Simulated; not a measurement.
# Run report: ErC, single-point calculation (part 1 of 2)

ErC (F-43m, 4 atoms in the cell), computed with DFT PBE, scalar-relativistic, plane waves, PAW.

The structure was built on a prototype by a generator; it need not be a known phase. The run did not end well. It belongs to a series of runs on one base structure; here: antiferromagnetic, doubled cell, propagation vector (0, 1/2, 1/2). Figures and captions count atoms from 1; the log counts them from 0 in places.

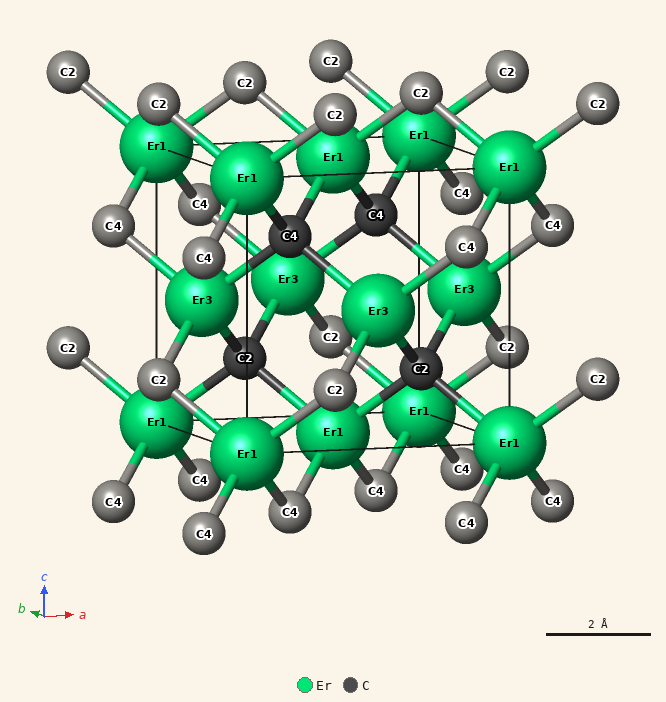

**Figure 1.** The input geometry (ball-and-stick view of the cell 2 times as large as that of the calculation, set on its symmetry axes, seen slightly off an axis; neighbours outside the cell are drawn fainter; atoms are numbered from 1 in the order of the input). An atom can appear more than once, as a periodic image. Near neighbours in the periodic cell (some may lie outside the picture): Er has 4 C at 2.32 Å; C has 4 Er at 2.32 Å.

### Input
```yaml
crystal:
  lattice:
    - [0.0, 2.6782677765, 2.6782677765]
    - [5.356535553, 2.6782677765, 2.6782677765]
    - [5.356535553, 5.356535553, 0.0]
  atoms:
    - { symbol: Er, position: [0.0, 0.0, 0.0], spin: 3.0 }
    - { symbol: C, position: [0.25, 0.25, 0.0] }
    - { symbol: Er, position: [0.0, 0.0, 0.5], spin: -3.0 }
    - { symbol: C, position: [0.25, 0.25, 0.5] }
basis:
  ecutwfc: 420
  ecutrho_ratio: 4
kpoints:
  mp_grid: { grid: [12, 12, 6] }
hamiltonian:
  xc: pbe
scf:
  occupations: { method: gaussian, width: 0.05 }
output:
  forces: true
  stress: true
  eigenvalues: true
  populations: true
magnetization:
  spin_polarized: true
```

Run on 2 threads of Arm Neoverse V2, 24 GiB of memory available, shared host.

Launched with:
```bash
dft run input.yaml --threads 2 --pin off --max-ram 2662MiB --backend cpu --events-out ev --progress --plain --runs-dir out
```

### What the program printed
```
Er: projections on atomic orbitals take those of the free atom [Kr 4d10] 4f12 5s2 5p6 5d0 6s2, of charge +0.00 (hamiltonian.pseudopotentials.projection_atoms); the dataset's partial waves leave at most 1.3e-4 of an orbital's norm unspanned inside its sphere
Engine: dft, aarch64-unknown-linux-gnu
Pseudopotentials: kind: paw
Pseudopotential: Er, paw, valence charge 22, recommended cutoff 420 eV (normal), Er.paw
Pseudopotential: C, paw, valence charge 4, recommended cutoff 420 eV (normal), C.paw
Functional definition: PBE
  parameter kappa = 0.804
  parameter beta = 0.06672455060314922
  exchange = pbe_x(kappa = kappa, mu = beta*pi^2/3)
  correlation = pbe_c(beta = beta)
Crystal: 4 atoms, lattice volume = 76.846 Å³
Basis set: ecut = 420 eV, 1489 PW (Γ), exchange–correlation on 54×90×108 points (8 copies of the dense FFT grid, shifted against one another)
Bands: 35, of which v1, the nominal top of the filled ones, is band 26 counted from 1 (25 counted from 0)
Symmetry: 8 space group operations
Space group: P-4m2 (ITA 115), of the structure as read, at distance tolerance 4.3e-5 Å
Magnetic group: BNS 115.290 (UNI 950), of the structure as read, at distance tolerance 4.3e-5 Å
k-points: 100 of 864 (time reversal used)
Non-local potential: Er, projectors of the file, l = 0: 3, l = 1: 2, l = 2: 2, l = 3: 3
Non-local potential: C, projectors of the file, l = 0: 2, l = 1: 2, l = 2: 1
PAW form: soft (Blöchl's): semilocal exchange-correlation on the pseudo side does not see the compensation charge
PAW one-centre angular grid: Er, 590 points (default); XC on 64 Gauss nodes
PAW one-centre angular grid: C, 110 points (default); XC on 64 Gauss nodes
Initial density: superposition of atomic densities (chi_scale 0.1, normalization cell, long waves kept (reshape's long-wave potential 0.00 eV rms))
Starting moments: Σ|m| = 6 μB on 2 of 4 sites
Starting magnetic order: antiferromagnet; a translation exchanges its spin sublattices: spin-degenerate at every k-point
Initial wavefunctions: pseudopotential atomic-orbital guess
Functional: x = pbe(κ = 0.804, μ = 0.2195149727645171), c = pbe(β = 0.06672455060314922)
SCF iter   1: F=—  HF=-24678.525470 eV  |F-HF|=—  |Δ(HF+E_count)|=         —  Δρ=4.09e-2 (↑4.09e-2 ↓4.09e-2)  dr2=5.83e0  dr2_m=1.25e-1  M=0.000 μB ∫|m|=5.349 μB  β_m=0.30  ethr=3.10e-3  ⟨swp⟩=5.9  Hψ=27226  notcnv=0  defer=2
Mixer restart at iter 1: flushing history
preconditioner: auto → Kerker (q_TF=auto, 2.556 Å⁻¹)  [metal: Δε(μ)=0.000 eV  Ē_g=9.826 eV  σ=0.050 eV  W_gap=0.00  n_scr=20 (ndim 8)  ℏωp=29.3 eV  f_vac=0.000  D(μ)=69.66/eV (n_scr^D=2724)]
spin=Collinear: Kerker preconditioning applied to the charge; magnetization (m = ρ↑ − ρ↓) channel mixes plain (no charge-response kernel on spin).
SCF iter   2: F=—  HF=-24674.663362 eV  |F-HF|=—  |Δ(HF+E_count)|=    3.86e0  Δρ=2.34e-2 (↑2.34e-2 ↓2.34e-2)  dr2=2.10e0  dr2_m=6.02e-2  M=0.000 μB ∫|m|=5.315 μB  β_m=0.45  ethr=3.10e-3  ⟨swp⟩=3.1  Hψ=14044  notcnv=0  defer=204
SCF iter   3: F=—  HF=-24674.472825 eV  |F-HF|=—  |Δ(HF+E_count)|=   1.91e-1  Δρ=1.56e-2 (↑1.56e-2 ↓1.56e-2)  dr2=5.91e-1  dr2_m=2.78e-2  M=0.000 μB ∫|m|=5.397 μB  β_m=0.44  ethr=3.10e-3  ⟨swp⟩=3.4  Hψ=14448  notcnv=0  defer=212
SCF iter   4: F=—  HF=-24673.058183 eV  |F-HF|=—  |Δ(HF+E_count)|=    1.41e0  Δρ=6.32e-3 (↑6.32e-3 ↓6.32e-3)  dr2=7.59e-2  dr2_m=6.48e-3  M=-0.000 μB ∫|m|=5.415 μB  β_m=0.72  ethr=1.14e-3  ⟨swp⟩=3.1  Hψ=13285  notcnv=0  defer=212
SCF iter   5: F=—  HF=-24672.954722 eV  |F-HF|=—  |Δ(HF+E_count)|=   1.03e-1  Δρ=1.58e-3 (↑1.55e-3 ↓1.58e-3)  dr2=3.31e-3  dr2_m=1.07e-3  M=0.000 μB ∫|m|=5.495 μB  β_m=0.86  ethr=1.46e-4  ⟨swp⟩=2.2  Hψ=15317  notcnv=0  defer=358
SCF iter   6: F=—  HF=-24672.945300 eV  |F-HF|=—  |Δ(HF+E_count)|=         —  Δρ=1.32e-2 (↑1.32e-2 ↓1.32e-2)  dr2=4.47e-2  dr2_m=6.52e-2  M=-0.000 μB ∫|m|=5.626 μB  β_m=0.86  ethr=6.37e-6  ⟨swp⟩=2.0  Hψ=13546  notcnv=0  defer=358
Mixer restart at iter 6: flushing history
SCF iter   7: F=—  HF=-24673.697955 eV  |F-HF|=—  |Δ(HF+E_count)|=         —  Δρ=3.96e-2 (↑3.33e-2 ↓3.96e-2)  dr2=1.90e0  dr2_m=4.82e-1  M=0.063 μB ∫|m|=6.336 μB  β_m=0.86  ethr=6.37e-6  ⟨swp⟩=3.1  Hψ=19973  notcnv=0  defer=358
Mixer restart at iter 7: flushing history
SCF iter   8: F=—  HF=-24674.450973 eV  |F-HF|=—  |Δ(HF+E_count)|=         —  Δρ=3.27e-2 (↑2.84e-2 ↓3.27e-2)  dr2=2.03e0  dr2_m=8.29e-2  M=-0.000 μB ∫|m|=6.009 μB  β_m=0.86  ethr=6.37e-6  ⟨swp⟩=5.5  Hψ=31012  notcnv=0  defer=638
Mixer restart at iter 8: flushing history
SCF iter   9: F=—  HF=-24678.444023 eV  |F-HF|=—  |Δ(HF+E_count)|=    3.99e0  Δρ=5.03e-2 (↑4.87e-2 ↓5.03e-2)  dr2=5.90e0  dr2_m=2.10e-2  M=0.055 μB ∫|m|=6.279 μB  β_m=0.57  ethr=6.37e-6  ⟨swp⟩=8.6  Hψ=40145  notcnv=0  defer=484  recentre
SCF iter  10: F=—  HF=-24673.554280 eV  |F-HF|=—  |Δ(HF+E_count)|=    4.89e0  Δρ=7.70e-3 (↑6.20e-3 ↓7.70e-3)  dr2=8.11e-2  dr2_m=8.36e-3  M=0.010 μB ∫|m|=6.102 μB  β_m=0.79  ethr=6.37e-6  ⟨swp⟩=6.7  Hψ=34665  notcnv=0  defer=649
SCF iter  11: F=—  HF=-24673.645151 eV  |F-HF|=—  |Δ(HF+E_count)|=   9.09e-2  Δρ=3.64e-3 (↑3.64e-3 ↓3.33e-3)  dr2=1.40e-2  dr2_m=5.95e-3  M=0.003 μB ∫|m|=6.074 μB  β_m=0.90  ethr=6.37e-6  ⟨swp⟩=5.0  Hψ=23267  notcnv=0  defer=642
SCF iter  12: F=—  HF=-24673.668100 eV  |F-HF|=—  |Δ(HF+E_count)|=   2.29e-2  Δρ=3.27e-3 (↑8.07e-4 ↓3.27e-3)  dr2=1.04e-2  dr2_m=1.97e-3  M=-0.023 μB ∫|m|=6.037 μB  β_m=0.94  ethr=6.37e-6  ⟨swp⟩=3.1  Hψ=16916  notcnv=0  defer=642
SCF iter  13: F=—  HF=-24673.676571 eV  |F-HF|=—  |Δ(HF+E_count)|=   8.47e-3  Δρ=2.89e-3 (↑2.89e-3 ↓2.43e-3)  dr2=1.64e-2  dr2_m=3.62e-4  M=0.008 μB ∫|m|=6.017 μB  β_m=0.72  ethr=6.37e-6  ⟨swp⟩=3.3  Hψ=19542  notcnv=0  defer=640
SCF iter  14: F=—  HF=-24673.669377 eV  |F-HF|=—  |Δ(HF+E_count)|=   7.19e-3  Δρ=1.43e-3 (↑1.43e-3 ↓7.26e-4)  dr2=3.08e-3  dr2_m=1.30e-4  M=-0.000 μB ∫|m|=6.025 μB  β_m=0.86  ethr=6.37e-6  ⟨swp⟩=3.0  Hψ=14770  notcnv=0  defer=640
SCF iter  15: F=—  HF=-24673.667921 eV  |F-HF|=—  |Δ(HF+E_count)|=   1.46e-3  Δρ=4.31e-4 (↑4.31e-4 ↓1.81e-4)  dr2=2.81e-4  dr2_m=1.41e-5  M=-0.004 μB ∫|m|=6.024 μB  β_m=0.93  ethr=5.92e-6  ⟨swp⟩=2.4  Hψ=13961  notcnv=0  defer=638
SCF iter  16: F=—  HF=-24673.667838 eV  |F-HF|=—  |Δ(HF+E_count)|=   8.25e-5  Δρ=8.87e-5 (↑5.10e-5 ↓8.87e-5)  dr2=7.72e-6  dr2_m=2.61e-6  M=-0.004 μB ∫|m|=6.022 μB  β_m=0.94  ethr=5.40e-7  ⟨swp⟩=2.1  Hψ=12560  notcnv=0  defer=638
SCF iter  17: F=—  HF=-24673.667838 eV  |F-HF|=—  |Δ(HF+E_count)|=   4.44e-7  Δρ=1.98e-5 (↑1.98e-5 ↓1.45e-5)  dr2=2.98e-7  dr2_m=1.35e-7  M=-0.003 μB ∫|m|=6.023 μB  β_m=0.97  ethr=1.49e-8  ⟨swp⟩=2.2  Hψ=12301  notcnv=0  defer=638
SCF iter  18: F=—  HF=-24673.667839 eV  |F-HF|=—  |Δ(HF+E_count)|=   1.23e-6  Δρ=1.13e-5 (↑1.13e-5 ↓6.11e-6)  dr2=1.01e-7  dr2_m=3.76e-8  M=-0.003 μB ∫|m|=6.023 μB  β_m=0.98  ethr=5.74e-10  ⟨swp⟩=3.2  Hψ=14881  notcnv=0  defer=638
SCF iter  19: F=—  HF=-24673.667839 eV  |F-HF|=—  |Δ(HF+E_count)|=   1.44e-7  Δρ=6.25e-6 (↑4.95e-6 ↓6.25e-6)  dr2=1.52e-8  dr2_m=1.93e-8  M=-0.002 μB ∫|m|=6.023 μB  β_m=0.99  ethr=1.94e-10  ⟨swp⟩=2.0  Hψ=12233  notcnv=0  defer=638
SCF iter  20: F=—  HF=-24673.667839 eV  |F-HF|=—  |Δ(HF+E_count)|=   7.00e-8  Δρ=5.90e-6 (↑5.68e-6 ↓5.90e-6)  dr2=3.40e-8  dr2_m=1.40e-8  M=-0.002 μB ∫|m|=6.023 μB  β_m=0.81  ethr=2.93e-11  ⟨swp⟩=3.1  Hψ=13957  notcnv=0  defer=638
SCF iter  21: F=—  HF=-24673.667839 eV  |F-HF|=—  |Δ(HF+E_count)|=   1.03e-8  Δρ=4.15e-6 (↑3.66e-6 ↓4.15e-6)  dr2=1.16e-8  dr2_m=8.78e-9  M=-0.001 μB ∫|m|=6.023 μB  β_m=0.91  ethr=2.93e-11  ⟨swp⟩=3.2  Hψ=14453  notcnv=0  defer=638
SCF iter  22: F=—  HF=-24673.667839 eV  |F-HF|=—  |Δ(HF+E_count)|=   2.44e-8  Δρ=3.04e-6 (↑2.49e-6 ↓3.04e-6)  dr2=9.27e-9  dr2_m=4.14e-9  M=-0.001 μB ∫|m|=6.023 μB  β_m=0.95  ethr=2.23e-11  ⟨swp⟩=2.0  Hψ=12014  notcnv=0  defer=638
SCF iter  23: F=-24673.667839 eV  HF=-24673.667839 eV  |F-HF|=6.85e-8  |Δ(HF+E_count)|=   1.98e-8  Δρ=8.95e-6 (↑1.07e-6 ↓8.95e-6)  dr2=6.59e-8  dr2_m=1.33e-8  M=-0.000 μB ∫|m|=6.023 μB  ethr=1.78e-11  ⟨swp⟩=12.2  Hψ=39276  notcnv=0
SCF 1 converged in 23 iterations: F = -24673.667839 eV  dr2 = 6.59e-8
  greatest PAW one-centre occupation: 0.992 electrons in one spin orbital (limit 2), on the Er atom at site 2 (counted from 0), in its partial waves of l = 0
Symmetry: 4 space group operations
k-points: 154 of 864 (time reversal used)
```

Run time: the PBE single point behind this (4 atoms in its input) was stopped at its time limit after 4.5 min of wall time on 2 threads of Arm Neoverse V2. The machine was shared, so the time is rough. The program was a development build.
